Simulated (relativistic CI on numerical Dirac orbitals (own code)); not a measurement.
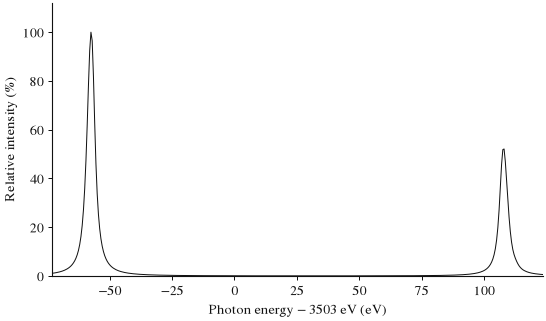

M₄,₅ X-ray absorption of Pa⁴⁺ (protactinium, Z = 91), [Rn] 5f, in a field of Oh symmetry with B40 = −3,800, B60 = 2,380 cm⁻¹ (Wybourne parameters). Multiplet model: relativistic Dirac–Coulomb–Breit theory, one configuration a step, Slater integrals scaled by 0.8, 300 K, Voigt broadening (Lorentzian 3 eV, Gaussian 0.5 eV full widths), computed with a radial Dirac CI code.

Q: What does the spectrum show?

A: The main maxima lie at 3445.6 eV (100) and 3610.8 eV (52), heights in % of the largest; the centroid is at 3503.4 eV. The lower edge holds 0.65 of the intensity (branching ratio, edges parted at 3529 eV), and the core spin-orbit splitting of the orbitals is 172 eV. The ground state has S = 0.50.

Limits of the model: free-ion energies, so absolute edge positions are off by a few eV from solids.
